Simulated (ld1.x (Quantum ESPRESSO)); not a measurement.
**Run report: Cf, pseudopotential generation**

System: californium (Cf, Z = 98), core [Xe] 4f14 5d10 6s2, reference valence 5f9 6p6 6d1 7s2 7p0, valence charge 18.
Method: PAW potential, PBE, scalar-relativistic, made with ld1.x (Quantum ESPRESSO) 7.5.

## Outcome

- outcome: ended with an error
- hardware: 1 CPU thread, shared host
- wall time: 1.5 s

## What went wrong

The generator stopped with the message “new_paw_hamiltonian: negative rho”. In words: the spherical valence density built from the smooth waves and the augmentation charge turned negative at some radius.

## Input file
```
 &input
   title='Cf', zed=98., rel=1, dft='PBE', iswitch=3,
   config='[Rn] 5f9 6d1 7s2 7p0',
   nld=4, rlderiv=4.85, eminld=-4.0, emaxld=5.0, deld=0.02
 /
 &inputp
   pseudotype=3, lpaw=.true., tm=.true., lloc=-1, rcloc=2.10,
   nlcc=.true., new_core_ps=.true., rcore=0.65,
   which_augfun='PSQ', rmatch_augfun_nc=.true.,
   file_pseudopw='Cf.UPF', file_wfcaegen='ae.wfc', file_wfcncgen='nc.wfc', file_beta='beta', file_chi='chi', file_wfcusgen='us.wfc'
 /
8
7S  1  0   2.00   0.00  1.95  2.40  0.0
7S  1  0   0.00   1.65  1.95  2.40  0.0
6P  2  1   6.00   0.00  2.10  2.50  0.0
7P  3  1   0.00   0.00  2.10  2.50  0.0
6D  3  2   1.00   0.00  3.95  4.45  0.0
6D  3  2   0.00   0.20  3.95  4.45  0.0
5F  4  3   9.00   0.00  0.70  0.90  0.0
5F  4  3   0.00  -0.10  0.70  0.90  0.0
 &test
   configts(1)='5f9 6p6 6d1 7s2 7p0'
 /
```

Command:
```bash
ld1.x < Cf.in > Cf.out
```

## Output
```
     Program LD1 v.7.5
     --------------------------- All-electron run ----------------------------

     Cf
     scalar relativistic calculation

     atomic number is 98.00
     dft =PBE   lsd =0 sic =0 latt =0  beta=0.20 tr2=1.0E-14
     Exchange-correlation= PBE
                           (   1   4   3   4   0   0   0)
     mesh =1297 r(mesh) = 100.99111 a.u. xmin = -7.00 dx = 0.01250
     1 Ry =  13.60569312 eV, c = 137.03599908

     n l     nl                  e(Ry)          e(Ha)          e(eV)
     1 0     1S 1( 2.00)     -9984.1526     -4992.0763   -135841.3164
     2 0     2S 1( 2.00)     -1913.6434      -956.8217    -26036.4451
     2 1     2P 1( 6.00)     -1548.7125      -774.3562    -21071.3066
     3 0     3S 1( 2.00)      -493.0235      -246.5117     -6707.9263
     3 1     3P 1( 6.00)      -393.3279      -196.6640     -5351.4994
     4 0     4S 1( 2.00)      -130.4056       -65.2028     -1774.2592
     4 1     4P 1( 6.00)       -97.9689       -48.9845     -1332.9349
     3 2     3D 1(10.00)      -315.8689      -157.9344     -4297.6150
     5 0     5S 1( 2.00)       -29.9894       -14.9947      -408.0270
     5 1     5P 1( 6.00)       -19.6714        -9.8357      -267.6430
     4 2     4D 1(10.00)       -68.4765       -34.2382      -931.6701
     6 0     6S 1( 2.00)        -4.4196        -2.2098       -60.1314
     5 2     5D 1(10.00)        -9.6782        -4.8391      -131.6784
     4 3     4F 1(14.00)       -38.2740       -19.1370      -520.7442
     6 1     6P 1( 6.00)        -1.9923        -0.9962       -27.1070
     5 3     5F 1( 9.00)        -0.6115        -0.3058        -8.3203
     6 2     6D 1( 1.00)        -0.1329        -0.0664        -1.8080
     7 0     7S 1( 2.00)        -0.3449        -0.1724        -4.6919
     7 1     7P 1( 0.00)        -0.0812        -0.0406        -1.1043

     final scf error:  7.3E-15 reached in  32 iterations

     Etot =  -65891.127763 Ry,  -32945.563882 Ha, -896494.463875 eV

     Ekin =   80038.728129 Ry,   40019.364064 Ha, 1088982.372875 eV
     Encl = -169125.133510 Ry,  -84562.566755 Ha,-2301064.665917 eV
     Eh   =   24255.245527 Ry,   12127.622764 Ha,  330009.427266 eV
     Exc  =   -1059.967910 Ry,    -529.983955 Ha,  -14421.598099 eV

     normalization and overlap integrals

     s(1S/1S) =  1.000000  <r> =   0.0124  <r2> =    0.0002  r(max) =   0.0072
     s(2S/2S) =  1.000000  <r> =   0.0519  <r2> =    0.0032  r(max) =   0.0435
     s(2P/2P) =  1.000000  <r> =   0.0494  <r2> =    0.0030  r(max) =   0.0379
     s(3S/3S) =  1.000000  <r> =   0.1341  <r2> =    0.0206  r(max) =   0.1243
     s(3P/3P) =  1.000000  <r> =   0.1401  <r2> =    0.0228  r(max) =   0.1291
     s(4S/4S) =  1.000000  <r> =   0.2886  <r2> =    0.0939  r(max) =   0.2767
     s(4P/4P) =  1.000000  <r> =   0.3140  <r2> =    0.1119  r(max) =   0.2982
     s(3D/3D) =  1.000000  <r> =   0.1278  <r2> =    0.0191  r(max) =   0.1057
     s(5S/5S) =  1.000000  <r> =   0.5886  <r2> =    0.3871  r(max) =   0.5641
     s(5P/5P) =  1.000000  <r> =   0.6666  <r2> =    0.4985  r(max) =   0.6313
     s(4D/4D) =  1.000000  <r> =   0.3247  <r2> =    0.1211  r(max) =   0.3020
     s(6S/6S) =  1.000000  <r> =   1.2891  <r2> =    1.8572  r(max) =   1.1794
     s(5D/5D) =  1.000000  <r> =   0.7714  <r2> =    0.6755  r(max) =   0.7065
     s(4F/4F) =  1.000000  <r> =   0.3156  <r2> =    0.1158  r(max) =   0.2567
     s(6P/6P) =  1.000000  <r> =   1.6264  <r2> =    2.9850  r(max) =   1.4227
     s(5F/5F) =  1.000000  <r> =   1.1457  <r2> =    1.6170  r(max) =   0.8629
     s(6D/6D) =  1.000000  <r> =   3.2134  <r2> =   12.8092  r(max) =   2.2035
     s(7S/7S) =  1.000000  <r> =   3.7208  <r2> =   15.7309  r(max) =   3.1269
     s(7P/7P) =  1.000000  <r> =   5.9399  <r2> =   40.9513  r(max) =   4.7234

     ------------------------ End of All-electron run ------------------------

     --------------------- Generating PAW atomic setup --------------------

      Generating local potential from pseudized AE potential:
      Matching radius rcloc =   2.1000

      Local pseudo, rcloc= 2.096 Estimated cut-off energy=     5.76 Ry

      Computing core charge for nlcc:

       r > 0.66 : true rho core
      Core charge pseudized with two Bessel functions
      Integrated core pseudo-charge :  30.48
      Wfc-us  7S rcutus= 2.375  Estimated cut-off energy=    20.76 Ry
      Wfc-us  7S rcutus= 2.375  Estimated cut-off energy=     8.92 Ry
      Wfc-us  6P rcutus= 2.497  Estimated cut-off energy=    13.72 Ry
      Wfc-us  7P rcutus= 2.497  Estimated cut-off energy=    25.04 Ry
      Wfc-us  6D rcutus= 4.437  Estimated cut-off energy=     5.94 Ry
      Wfc-us  6D rcutus= 4.437  Estimated cut-off energy=    10.41 Ry
      Wfc-us  5F rcutus= 0.896  Estimated cut-off energy=   190.30 Ry
      Wfc-us  5F rcutus= 0.896  Estimated cut-off energy=   191.27 Ry

     Required augmentation: PSQ   radius:    4.450000
      Problem with multipole  5  2:  5  2 l3=  2      0.0000231
      Problem with multipole  5  2:  5  2 l3=  4      0.0003533
      Problem with multipole  5  2:  6  2 l3=  4     -0.0000193

     Q pseudized with Bessel functions
     Expected ecutrho=    1088.6530 due to l1=  3   l2=  3

     Estimated PAW energy =-1222.389780 Ryd

     The PAW screened D coefficients
     2.96531     0.57723     0.00000     0.00000     0.00000     0.00000
     0.00000     0.00000
     0.57723     0.51036     0.00000     0.00000     0.00000     0.00000
     0.00000     0.00000
     0.00000     0.00000     0.89474     0.76143     0.00000     0.00000
     0.00000     0.00000
     0.00000     0.00000     0.76143     0.29529     0.00000     0.00000
     0.00000     0.00000
     0.00000     0.00000     0.00000     0.00000    -0.09376     0.06128
     0.00000     0.00000
     0.00000     0.00000     0.00000     0.00000     0.06128     0.03737
     0.00000     0.00000
     0.00000     0.00000     0.00000     0.00000     0.00000     0.00000
   -10.12799    -8.34559
     0.00000     0.00000     0.00000     0.00000     0.00000     0.00000
    -8.34559    -6.88574

     The PAW descreened D coefficients (US)
    -1.81861     0.14297     0.00000     0.00000     0.00000     0.00000
     0.00000     0.00000
     0.14297     1.25190     0.00000     0.00000     0.00000     0.00000
     0.00000     0.00000
     0.00000     0.00000     1.22052    -0.26810     0.00000     0.00000
     0.00000     0.00000
     0.00000     0.00000    -0.26810    -0.53392     0.00000     0.00000
     0.00000     0.00000
     0.00000     0.00000     0.00000     0.00000    -6.36427     1.40809
     0.00000     0.00000
     0.00000     0.00000     0.00000     0.00000     1.40809    -1.08675
     0.00000     0.00000
     0.00000     0.00000     0.00000     0.00000     0.00000     0.00000
   -10.10548    -8.29076
     0.00000     0.00000     0.00000     0.00000     0.00000     0.00000
    -8.29076    -6.83976

     ------------------- End of pseudopotential generation -------------------

     --------------------------- All-electron run ----------------------------

     Cf
     scalar relativistic calculation

     atomic number is 98.00
     dft = SLA  PW   PBX  PBC   lsd =0 sic =0 latt =0  beta=0.20 tr2=1.0E-14
     Exchange-correlation=  SLA  PW   PBX  PBC
                           (   1   4   3   4   0   0   0)
     mesh =1297 r(mesh) = 100.99111 a.u. xmin = -7.00 dx = 0.01250
     1 Ry =  13.60569312 eV, c = 137.03599908

     n l     nl                  e(Ry)          e(Ha)          e(eV)
     1 0     1S 1( 2.00)     -9984.1526     -4992.0763   -135841.3164
     2 0     2S 1( 2.00)     -1913.6434      -956.8217    -26036.4451
     2 1     2P 1( 6.00)     -1548.7125      -774.3562    -21071.3066
     3 0     3S 1( 2.00)      -493.0235      -246.5117     -6707.9263
     3 1     3P 1( 6.00)      -393.3279      -196.6640     -5351.4994
     4 0     4S 1( 2.00)      -130.4056       -65.2028     -1774.2592
     4 1     4P 1( 6.00)       -97.9689       -48.9845     -1332.9349
     3 2     3D 1(10.00)      -315.8689      -157.9344     -4297.6150
     5 0     5S 1( 2.00)       -29.9894       -14.9947      -408.0270
     5 1     5P 1( 6.00)       -19.6714        -9.8357      -267.6430
     4 2     4D 1(10.00)       -68.4765       -34.2382      -931.6701
     6 0     6S 1( 2.00)        -4.4196        -2.2098       -60.1314
     5 2     5D 1(10.00)        -9.6782        -4.8391      -131.6784
     4 3     4F 1(14.00)       -38.2740       -19.1370      -520.7442
     6 1     6P 1( 6.00)        -1.9923        -0.9962       -27.1070
     5 3     5F 1( 9.00)        -0.6115        -0.3058        -8.3203
     6 2     6D 1( 1.00)        -0.1329        -0.0664        -1.8080
     7 0     7S 1( 2.00)        -0.3449        -0.1724        -4.6919
     7 1     7P 1( 0.00)        -0.0812        -0.0406        -1.1043

     final scf error:  7.3E-15 reached in  32 iterations

     Etot =  -65891.127763 Ry,  -32945.563882 Ha, -896494.463875 eV

     Ekin =   80038.728129 Ry,   40019.364064 Ha, 1088982.372875 eV
     Encl = -169125.133510 Ry,  -84562.566755 Ha,-2301064.665917 eV
     Eh   =   24255.245527 Ry,   12127.622764 Ha,  330009.427266 eV
     Exc  =   -1059.967910 Ry,    -529.983955 Ha,  -14421.598099 eV

     normalization and overlap integrals

     s(1S/1S) =  1.000000  <r> =   0.0124  <r2> =    0.0002  r(max) =   0.0072
     s(2S/2S) =  1.000000  <r> =   0.0519  <r2> =    0.0032  r(max) =   0.0435
     s(2P/2P) =  1.000000  <r> =   0.0494  <r2> =    0.0030  r(max) =   0.0379
     s(3S/3S) =  1.000000  <r> =   0.1341  <r2> =    0.0206  r(max) =   0.1243
     s(3P/3P) =  1.000000  <r> =   0.1401  <r2> =    0.0228  r(max) =   0.1291
     s(4S/4S) =  1.000000  <r> =   0.2886  <r2> =    0.0939  r(max) =   0.2767
     s(4P/4P) =  1.000000  <r> =   0.3140  <r2> =    0.1119  r(max) =   0.2982
     s(3D/3D) =  1.000000  <r> =   0.1278  <r2> =    0.0191  r(max) =   0.1057
     s(5S/5S) =  1.000000  <r> =   0.5886  <r2> =    0.3871  r(max) =   0.5641
     s(5P/5P) =  1.000000  <r> =   0.6666  <r2> =    0.4985  r(max) =   0.6313
     s(4D/4D) =  1.000000  <r> =   0.3247  <r2> =    0.1211  r(max) =   0.3020
     s(6S/6S) =  1.000000  <r> =   1.2891  <r2> =    1.8572  r(max) =   1.1794
     s(5D/5D) =  1.000000  <r> =   0.7714  <r2> =    0.6755  r(max) =   0.7065
     s(4F/4F) =  1.000000  <r> =   0.3156  <r2> =    0.1158  r(max) =   0.2567
     s(6P/6P) =  1.000000  <r> =   1.6264  <r2> =    2.9850  r(max) =   1.4227
     s(5F/5F) =  1.000000  <r> =   1.1457  <r2> =    1.6170  r(max) =   0.8629
     s(6D/6D) =  1.000000  <r> =   3.2134  <r2> =   12.8092  r(max) =   2.2035
     s(7S/7S) =  1.000000  <r> =   3.7208  <r2> =   15.7309  r(max) =   3.1269
     s(7P/7P) =  1.000000  <r> =   5.9399  <r2> =   40.9513  r(max) =   4.7234

     ------------------------ End of All-electron run ------------------------

     Computing logarithmic derivative in   4.87345

       Warning: n=1, l=0 expected 0 nodes, found 1
       Setting wfc to zero for this iteration
       (This warning will only be printed once per wavefunction)

       Zero norm: self consistency problem; state:  4 (l=  0, j=0.0)

       Warning: n=4, l=3 expected 0 nodes, found 1
       Setting wfc to zero for this iteration
       (This warning will only be printed once per wavefunction)

       Warning: n=2, l=1 expected 0 nodes, found 1
       Setting wfc to zero for this iteration
       (This warning will only be printed once per wavefunction)

       Warning: n=3, l=2 expected 0 nodes, found 1
       Setting wfc to zero for this iteration
       (This warning will only be printed once per wavefunction)

       Zero norm: self consistency problem; state:  3 (l=  2, j=0.0)
       Zero norm: self consistency problem; state:  4 (l=  0, j=0.0)
       Zero norm: self consistency problem; state:  3 (l=  2, j=0.0)
       Zero norm: self consistency problem; state:  4 (l=  0, j=0.0)
       Zero norm: self consistency problem; state:  3 (l=  2, j=0.0)
       Zero norm: self consistency problem; state:  4 (l=  0, j=0.0)
       Zero norm: self consistency problem; state:  1 (l=  3, j=0.0)
       Zero norm: self consistency problem; state:  2 (l=  1, j=0.0)
       Zero norm: self consistency problem; state:  3 (l=  2, j=0.0)
       Zero norm: self consistency problem; state:  4 (l=  0, j=0.0)
       Zero norm: self consistency problem; state:  3 (l=  2, j=0.0)
       Zero norm: self consistency problem; state:  4 (l=  0, j=0.0)
       Zero norm: self consistency problem; state:  2 (l=  1, j=0.0)
       Zero norm: self consistency problem; state:  3 (l=  2, j=0.0)
       Zero norm: self consistency problem; state:  4 (l=  0, j=0.0)
       Zero norm: self consistency problem; state:  1 (l=  3, j=0.0)
       Zero norm: self consistency problem; state:  3 (l=  2, j=0.0)
       Zero norm: self consistency problem; state:  4 (l=  0, j=0.0)
       Zero norm: self consistency problem; state:  1 (l=  3, j=0.0)
       Zero norm: self consistency problem; state:  3 (l=  2, j=0.0)
       Zero norm: self consistency problem; state:  4 (l=  0, j=0.0)
       Zero norm: self consistency problem; state:  1 (l=  3, j=0.0)
       Zero norm: self consistency problem; state:  2 (l=  1, j=0.0)
       Zero norm: self consistency problem; state:  3 (l=  2, j=0.0)
       Zero norm: self consistency problem; state:  4 (l=  0, j=0.0)
       Zero norm: self consistency problem; state:  1 (l=  3, j=0.0)
       Zero norm: self consistency problem; state:  3 (l=  2, j=0.0)
       Zero norm: self consistency problem; state:  4 (l=  0, j=0.0)

 %%%%%%%%%%%%%%%%%%%%%%%%%%%%%%%%%%%%%%%%%%%%%%%%%%%%%%%%%%%%%%%%%%%%%%%%%%%%%%
     Error in routine new_paw_hamiltonian (1):
     negative rho
 %%%%%%%%%%%%%%%%%%%%%%%%%%%%%%%%%%%%%%%%%%%%%%%%%%%%%%%%%%%%%%%%%%%%%%%%%%%%%%

     stopping ...
```

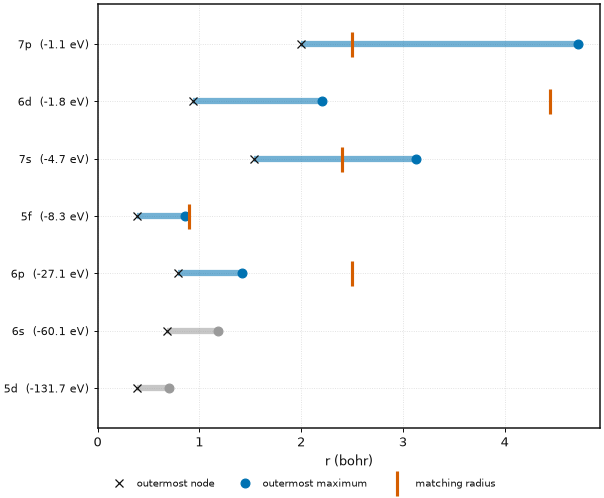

*Outer shells of the all-electron reference atom: each bar runs from the outermost node (or the nucleus) to the outermost maximum of u(r); the tick is the radius chosen for the pseudo-wave. Shells without a tick have no pseudo-wave of their own. Levels, nodes and maxima are from ld1.x, scalar-relativistic.*

- Radii against the shells: 6p: 2.50 bohr, outside the maximum; 5f: 0.90 bohr, outside the maximum; 7s: 2.40 bohr, between node and maximum; 6d: 4.45 bohr, outside the maximum; 7p: 2.50 bohr, between node and maximum.
